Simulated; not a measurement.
# I(V) of Pb(100) / 6.0 Å vacuum / Pb(100), part 2 of 2

Aim: the current through Pb(100) / 6.0 Å vacuum / Pb(100) against voltage, with the density solved under bias.

unnamed code; plane-wave DFT, PBE, PAW files; density and current solved under bias between two reservoirs (Landauer), atoms on ideal sites; PAW set soft_1 (the session's first sound run).

So far. Step 2 (The bias sweep): The biased cycles converged, and the potential of a lead differs from one period to the next by at most 73 meV, more than the few hundredths of an eV wanted.

### Step 4. The same junction, with changed settings: accuracy = "medium" and hamiltonian.dispersion = "d3bj"

A repeat with a changed input, to see how far the result depends on it.

This step: plane-wave DFT, PBE, PAW files; density and current solved under bias between two reservoirs (Landauer), atoms on ideal sites; changed: accuracy = "medium", hamiltonian.dispersion = "d3bj"; PAW set soft_1.

Contents of input.yaml:

```yaml
crystal:
  lattice:
    - [3.5007442523, 0.0, 0.0]
    - [0.0, 3.5007442523, 0.0]
    - [0.0, 0.0, 64.5572]
  atoms:
    - { symbol: Pb, position: [0.0, 0.0, 0.1084309728] }
    - { symbol: Pb, position: [0.5, 0.5, 0.1467752629] }
    - { symbol: Pb, position: [0.0, 0.0, 0.1851195529] }
    - { symbol: Pb, position: [0.5, 0.5, 0.2234638429] }
    - { symbol: Pb, position: [0.0, 0.0, 0.2618081329] }
    - { symbol: Pb, position: [0.5, 0.5, 0.300152423] }
    - { symbol: Pb, position: [0.0, 0.0, 0.338496713] }
    - { symbol: Pb, position: [0.5, 0.5, 0.376841003] }
    - { symbol: Pb, position: [0.0, 0.0, 0.415185293] }
    - { symbol: Pb, position: [0.5, 0.5, 0.4535295831] }
    - { symbol: Pb, position: [0.5, 0.5, 0.5464704169] }
    - { symbol: Pb, position: [0.0, 0.0, 0.584814707] }
    - { symbol: Pb, position: [0.5, 0.5, 0.623158997] }
    - { symbol: Pb, position: [0.0, 0.0, 0.661503287] }
    - { symbol: Pb, position: [0.5, 0.5, 0.699847577] }
    - { symbol: Pb, position: [0.0, 0.0, 0.7381918671] }
    - { symbol: Pb, position: [0.5, 0.5, 0.7765361571] }
    - { symbol: Pb, position: [0.0, 0.0, 0.8148804471] }
    - { symbol: Pb, position: [0.5, 0.5, 0.8532247371] }
    - { symbol: Pb, position: [0.0, 0.0, 0.8915690272] }
kpoints:
  mp_grid: { grid: [6, 6, 1] }
hamiltonian:
  xc: pbe
  dispersion: d3bj
  pseudopotentials: { kind: paw, paw: { folder: soft_1 } }
scf:
  occupations: { method: fermi_dirac, width: 0.1 }
  max_iter: 80
output:
  current_voltage:
    leads: [[4, 6], [14, 16]]
    bias: [0.3, 0.6, 1.0, 1.5, 2.0]
    kmesh: [12, 12]
    de: 0.036
    electrode_ends: [9, 10]
  write_potential: true
  write_density: true
  volumetric_format: npy
accuracy: medium
```

Command:

```sh
> dft run input.yaml --threads 4 --pin off --max-ram 15360MiB --backend cpu --events-out ev --progress --plain --runs-dir out
```

Numbers of over 12 decimals in the logs are rounded to 6 here.

The log of the run:

```text
[...]
Crystal: 20 atoms, lattice volume = 791.162 Å³
Basis set: ecut = 420 eV, 15371 PW (Γ)
Bands: 168, of which v1, the nominal top of the filled ones, is band 140 counted from 1 (139 counted from 0)
Symmetry: 16 space group operations
[...]
k-points: 10 of 36
[...]
SCF iter   8: F=-238182.542844 eV  HF=-238182.542844 eV  |F-HF|=5.68e-8  |Δ(HF+E_count)|=   1.51e-7  Δρ=1.86e-6  dr2=8.75e-8  ethr=3.57e-11  ⟨swp⟩=8.6  Hψ=6933  notcnv=0
WARN: dispersion: an atom stands within reach of a switch of its C6 between two reference coordination numbers of its element: through that C6 alone, e_disp changes by 0.025 eV or more while the distances to its neighbours run over a stretch of 0.05 Å that contains this geometry (sites counted from 0 in the run's list of atoms or, in a supercell that it derives, in that cell's: here a list of 20) — site 9 (Pb): coordination number 3.757 (about 3.30 to 4.21 with every neighbour 0.05 Å farther or nearer), switch near 3.409 between the references 3.910 (weight 0.94) and 2.908 (weight 0.06), e_disp changing by some 0.03 eV; [rest of the remark cut]
SCF 1 converged in 8 iterations: F = -238182.542844 eV  dr2 = 8.75e-8
[...]
bias +0 V, iteration  1: dr2 7.35e-3 eV, mean Fermi level 7.7806 eV
bias +0 V, iteration  2: dr2 3.42e-4 eV, mean Fermi level 7.7825 eV
bias +0 V, iteration  3: dr2 1.66e-4 eV, mean Fermi level 7.7823 eV
bias +0 V, iteration  4: dr2 4.88e-6 eV, mean Fermi level 7.7825 eV
bias +0 V, iteration  5: dr2 3.49e-7 eV, mean Fermi level 7.7825 eV
bias +0 V, iteration  6: dr2 2.76e-8 eV, mean Fermi level 7.7825 eV
bias +0.3 V, iteration  1: dr2 6.14e1 eV, mean Fermi level 7.7746 eV
bias +0.3 V, iteration  2: dr2 4.18e0 eV, mean Fermi level 7.7811 eV
bias +0.3 V, iteration  3: dr2 6.72e-3 eV, mean Fermi level 7.7829 eV
bias +0.3 V, iteration  4: dr2 8.28e-5 eV, mean Fermi level 7.7827 eV
bias +0.3 V, iteration  5: dr2 7.51e-6 eV, mean Fermi level 7.7827 eV
bias +0.3 V, iteration  6: dr2 2.40e-6 eV, mean Fermi level 7.7827 eV
bias +0.3 V, iteration  7: dr2 2.85e-7 eV, mean Fermi level 7.7827 eV
bias +0.3 V, iteration  8: dr2 1.66e-8 eV, mean Fermi level 7.7827 eV
bias +0.6 V, iteration  1: dr2 2.18e-4 eV, mean Fermi level 7.7829 eV
bias +0.6 V, iteration  2: dr2 6.34e-6 eV, mean Fermi level 7.7823 eV
bias +0.6 V, iteration  3: dr2 1.42e-6 eV, mean Fermi level 7.7820 eV
bias +0.6 V, iteration  4: dr2 1.89e-7 eV, mean Fermi level 7.7818 eV
bias +0.6 V, iteration  5: dr2 1.20e-8 eV, mean Fermi level 7.7818 eV
bias +1 V, iteration  1: dr2 2.18e-4 eV, mean Fermi level 7.7811 eV
bias +1 V, iteration  2: dr2 5.38e-6 eV, mean Fermi level 7.7809 eV
bias +1 V, iteration  3: dr2 2.18e-6 eV, mean Fermi level 7.7806 eV
bias +1 V, iteration  4: dr2 5.10e-7 eV, mean Fermi level 7.7805 eV
bias +1 V, iteration  5: dr2 2.95e-8 eV, mean Fermi level 7.7804 eV
bias +1.5 V, iteration  1: dr2 2.31e-4 eV, mean Fermi level 7.7793 eV
bias +1.5 V, iteration  2: dr2 3.79e-5 eV, mean Fermi level 7.7803 eV
bias +1.5 V, iteration  3: dr2 2.44e-5 eV, mean Fermi level 7.7805 eV
bias +1.5 V, iteration  4: dr2 5.53e-6 eV, mean Fermi level 7.7806 eV
bias +1.5 V, iteration  5: dr2 3.19e-7 eV, mean Fermi level 7.7807 eV
bias +1.5 V, iteration  6: dr2 1.29e-8 eV, mean Fermi level 7.7807 eV
bias +2 V, iteration  1: dr2 2.11e-4 eV, mean Fermi level 7.7803 eV
bias +2 V, iteration  2: dr2 1.06e-5 eV, mean Fermi level 7.7797 eV
bias +2 V, iteration  3: dr2 4.39e-6 eV, mean Fermi level 7.7794 eV
bias +2 V, iteration  4: dr2 5.58e-7 eV, mean Fermi level 7.7793 eV
bias +2 V, iteration  5: dr2 7.67e-8 eV, mean Fermi level 7.7793 eV
transmission: 100 of 980 steps passed
transmission: 197 of 980 steps passed
[...]
transmission: 1064 of 1064 steps passed
[...]
SCF converged after 8 iterations
Free energy (F): -238182.542844 eV
[...]
Internal energy: -238182.077837 eV  (E = F + TS)
E sigma→0 (E₀):  -238182.310340 eV
Entropy (-TS):   -0.465008 eV (-23.250 meV/atom)
Fermi energy:    7.779904 eV
[...]
--- Band table (eV; the first three rows and the last of 10) ---
  k-point 0: bands = [... 136 lower, 10.0077, 10.0077, 10.0079, 10.0079, 10.3721, 10.3721, 10.3726, 10.3726, ... 24 higher]
  k-point 1: bands = [... 136 lower, 8.6139, 8.6676, 9.0792, 9.1325, 9.4224, 9.5050, 10.0465, 10.1150, ... 24 higher]
  k-point 2: bands = [... 136 lower, 7.0837, 7.0927, 7.3375, 7.3855, 7.9886, 8.0095, 8.4020, 8.4552, ... 24 higher]
  k-point 9: bands = [... 136 lower, 6.0948, 6.0948, 6.0969, 6.0969, 6.7610, 6.7610, 6.7641, 6.7641, ... 24 higher]
--- Current–voltage curve ---
[...]
electrodes : end at 29.28 and 35.28 Å
  density    : 219 bands, filled at a thermal energy of 1.000e-1 eV; current at 300 K
[...]
At 0 V the conductance is 2.5612e-6 S, 2.0899e13 S/m².
```

Wall time 24 min (4 threads of Arm Neoverse V1, shared host); peak memory 4.5 GiB; 83 min of CPU time.

Numbers from this step:

```yaml
free_energy: -238182.5428 eV
energy_at_zero_smearing: -238182.3103 eV
```

Cell area 12.255 Å². Current through one cell, I against bias:

```tsv
bias (V)	current through one cell, I (μA)
0.000	0
0.300	0.753
0.600	1.47
1.000	2.36
1.500	3.59
2.000	4.97
```

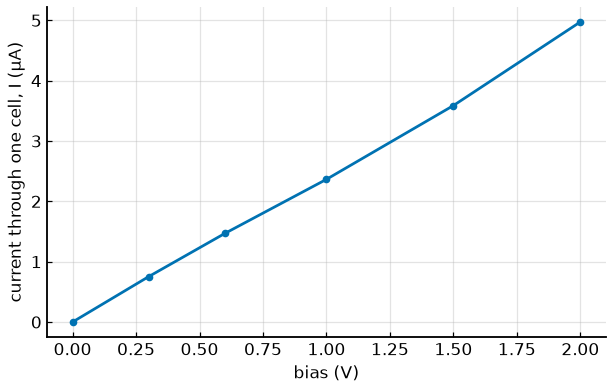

Current through one cell, I, plotted against bias.

Curves for up to five of the biases; the window between the two Fermi levels is ±V/2. Table of transmission per spin, zone mean by energy, zero at the mean Fermi level; read off at these points:

```tsv
energy (eV)	0 V	0.3 V	0.6 V	1.5 V	2 V
-1.250	-	-	-	-	0.0112
-1.000	-	-	-	0.0179	0.0177
-0.750	-	-	-	0.0196	0.0194
-0.500	-	-	0.0238	0.0198	0.0215
-0.250	0.0309	0.0279	0.0289	0.0241	0.0230
0.000	0.0323	0.0318	0.0317	0.0299	0.0286
0.108	0.0391	0.0341	0.0326	0.0325	0.0310
0.250	0.0396	0.0394	0.0357	0.0366	0.0323
0.396	-	0.0461	0.0585	0.0403	0.0406
0.500	-	-	0.0444	0.0406	0.0418
0.750	-	-	-	0.0481	0.0501
1.000	-	-	-	0.0603	0.0549
1.250	-	-	-	-	0.0715
```

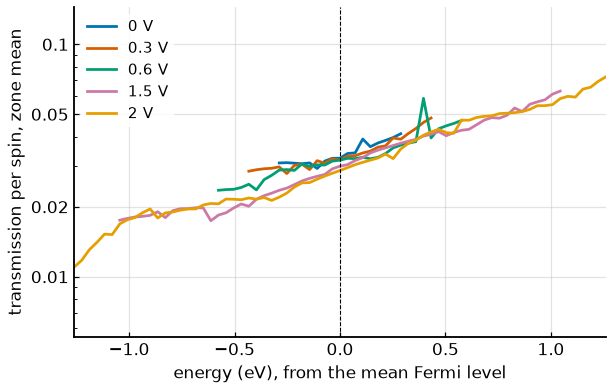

Transmission per spin, zone mean against energy.

Open channels of the leads at 0 V, zone mean against energy, zero at the Fermi level:

```tsv
energy (eV)	channels left	channels right
-0.288	1.49	1.49
-0.252	1.49	1.49
-0.216	1.49	1.49
-0.180	1.49	1.49
-0.144	1.52	1.52
-0.108	1.60	1.60
-0.072	1.58	1.58
-0.036	1.58	1.58
0.000	1.58	1.58
0.036	1.58	1.58
0.072	1.52	1.52
0.108	1.52	1.52
0.144	1.52	1.52
0.180	1.53	1.53
0.216	1.56	1.56
0.252	1.56	1.56
0.288	1.56	1.56
```

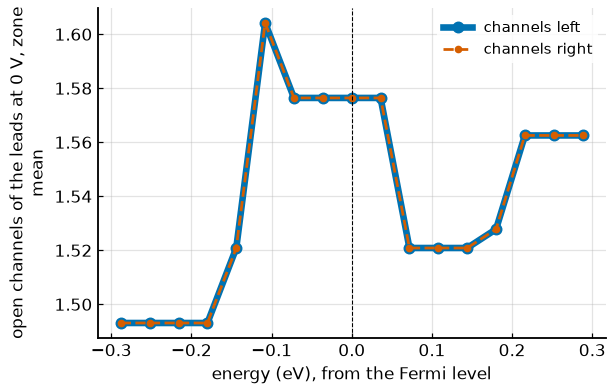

Open channels of the leads at 0 V, zone mean against energy.

The Hartree potential energy less that at 0 V, planar mean by z:

```tsv
z (Å)	0.3 V (eV)	0.6 V (eV)	1 V (eV)	1.5 V (eV)	2 V (eV)
0	-0.00226	0.0019	0.0054	-0.00263	-0.00137
10	0.149	0.297	0.495	0.743	0.990
20	0.149	0.296	0.493	0.740	0.986
30	0.148	0.297	0.495	0.745	0.993
40	-0.148	-0.297	-0.496	-0.742	-0.991
50	-0.150	-0.300	-0.501	-0.751	-1.00
60	-0.129	-0.253	-0.417	-0.634	-0.844
```

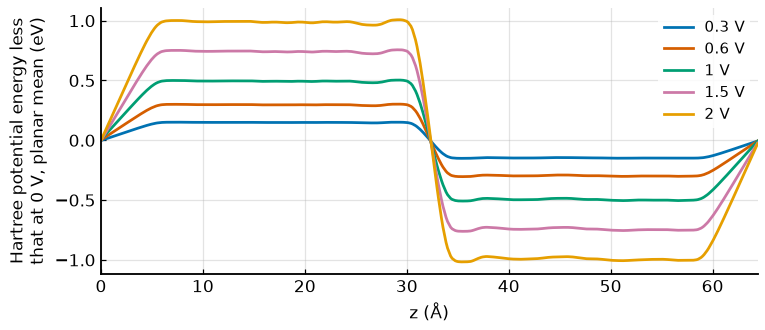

Hartree potential energy less that at 0 V, planar mean against z.

The conductance at 0 V is unchanged within 0.05 %.

### Step 5. Outcome

* conductance at 0 V: 2.1e13 S/m²
* current density at 0.3 V: 6.14e12 A/m²
* current density at 0.6 V: 1.20e13 A/m²
* current density at 1 V: 1.93e13 A/m²
* current density at 1.5 V: 2.93e13 A/m²
* current density at 2 V: 4.06e13 A/m²
* voltage drop at 2 V: 1.97 V

What this shows: The junction passes 4.1e13 A/m² at 2 V and has a conductance of 2.1e13 S/m² at 0 V. With 0.033 G0 per surface cell the junction is in the tunnelling regime. 98.7 % of the bias falls between the cuts in the two leads at 2 V, the rest at the reservoirs. I/V changes by a factor of 0.99 from 0.3 to 2 V: the curve is close to ohmic. At such a bias the atoms are still frozen at their places and the functional is that of the ground state; both are approximations. The leads' potential fails to repeat by up to 73 meV, more than the few hundredths of an eV wanted. On every other k-point the current differs by up to 12 % (at 0.3 V), so the mesh isn't converged. Spin-orbit coupling is left out, which matters for Pb.

[Logs are printed without paths, hosts, clocks, repeated set-up lines and the standing remarks that a program may print on its own settings, such as how far it seeks lower states.]

[Hosts, paths, dates, database ids (printed as entryN), source tags and the programs' standing remarks are cut or masked in the printed files.]
